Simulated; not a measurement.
## Electronic structure of C₂H₃FO in real space

Input file:

```
crystal:
  periodic: [false, false, false]
  atoms:
    - {symbol: C, position_ang: [-0.818604, 0.657155, -0.079608]}
    - {symbol: C, position_ang: [0.158714, -0.229868, -0.092150]}
    - {symbol: O, position_ang: [1.180209, -0.293177, 0.763703]}
    - {symbol: F, position_ang: [0.224472, -1.201763, -1.009195]}
    - {symbol: H, position_ang: [-1.595179, 0.607963, -0.825936]}
    - {symbol: H, position_ang: [-0.833438, 1.425237, 0.677603]}
    - {symbol: H, position_ang: [1.745126, -1.033548, 0.519883]}
basis:
  gaussian: {orbitals: def2-TZVPP}
hamiltonian: {xc: pbe0, dispersion: d4}
output: {orbitals: {seedname: orbitals}}
```

Run with:

```sh
dft run in.yaml --threads 2 --pin off --events-out ev --progress --plain --max-ram 4352MiB
```

Geometry: PBE0-D4/def2-TZVP.

Computed with an electronic-structure code, RKS PBE0-D4/def2-TZVPP.

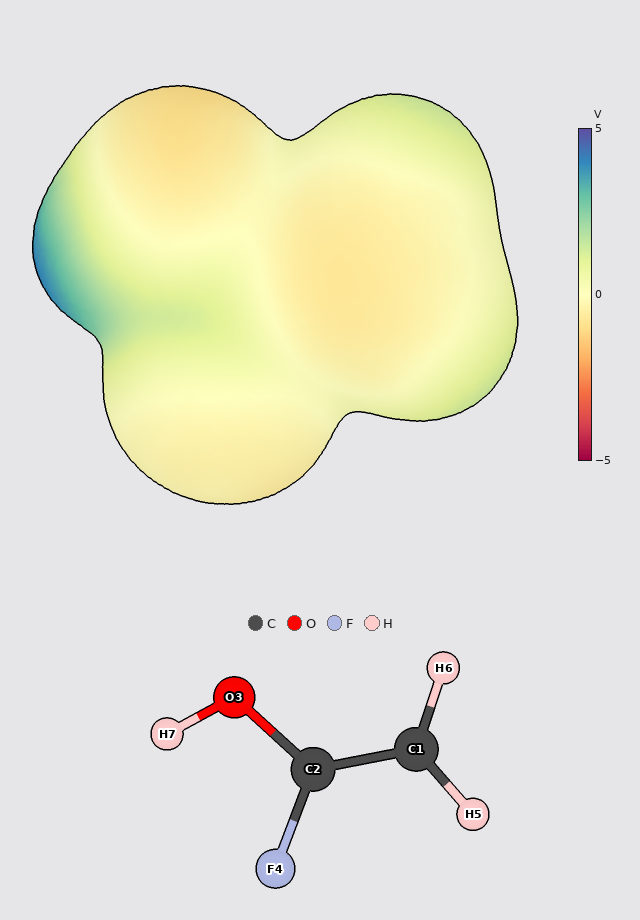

Figure 1. The electrostatic potential painted on the density surface at 0.004 e/bohr³, seen across its widest extent; red is negative and blue positive. The bare structure is drawn below in the same view.

### Describe the electrostatic potential map.

The most negative region (about −1.0 V, or −23 kcal/mol for a unit charge) lies over O3, the most positive (about +4.0 V, or +92 kcal/mol for a unit charge) over H7. O3 is a likely acceptor of a hydrogen bond.

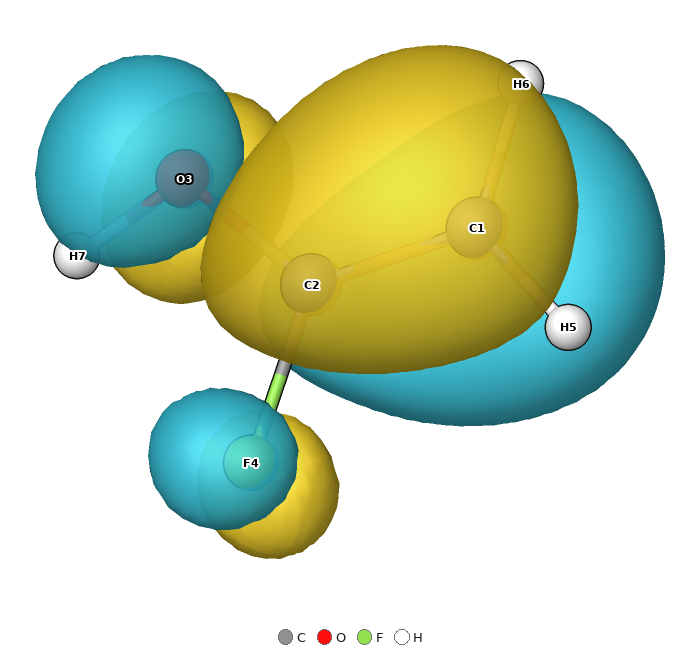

Figure 2. The HOMO at ±0.1 Å⁻³ᐟ² (yellow and cyan are the two phases), seen at a tilt.

### What is the character of this orbital?

By Hirshfeld shares it lies mainly on C1 (about 45 %), C2 (about 25 %) and O3 (about 15 %); it changes sign across the molecular plane (π type); π-bonding across C1–C2; π-antibonding (a node) across C2–O3. Its energy is −6.92 eV.

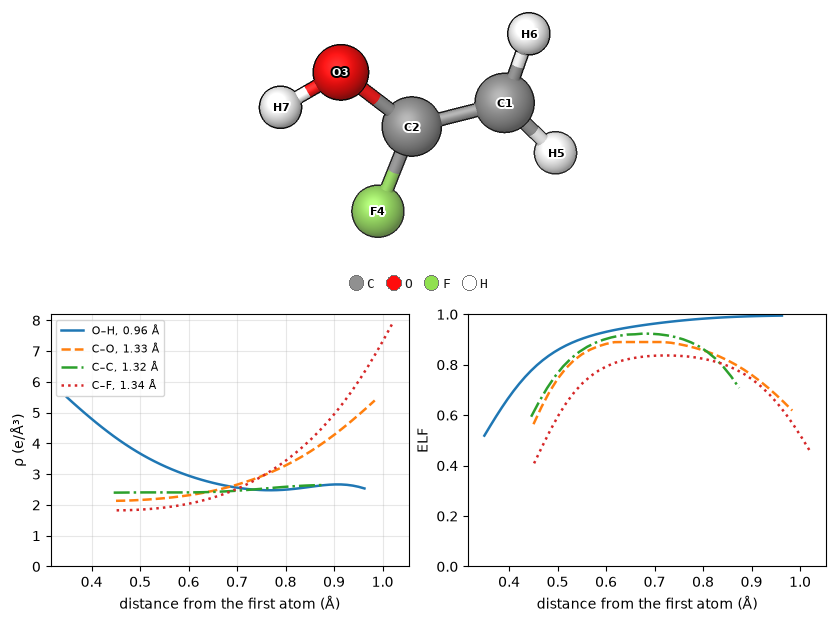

Figure 3. Electron density and ELF along straight lines between neighbouring atoms. The curves leave out the atomic cores. The structure is drawn too.

### Compare the contacts.

O–H (0.96 Å): ρ at the midpoint is about 3.9 e/Å³; the ELF climbs to about 1 towards the hydrogen, as it does in any bond to H (an ordinary covalent bond to hydrogen).
C–O (1.33 Å): ρ is about 2.5 e/Å³ halfway; the ELF peaks at about 0.90 between the atoms; a polar covalent bond.
C–C (1.32 Å): ρ is about 2.4 e/Å³ halfway; the ELF peaks at about 0.90 between the atoms: a short, multiple covalent bond.
C–F (1.34 Å): ρ is about 2.3 e/Å³ halfway; the ELF peaks at about 0.85 between the atoms, as expected for a polar covalent bond.

Run time: the PBE0-D4/def2-TZVPP single point behind this (7 atoms in its input) needed 1.8 s on 2 threads of Arm Neoverse V2. The host was shared with other jobs. The program was a development build.
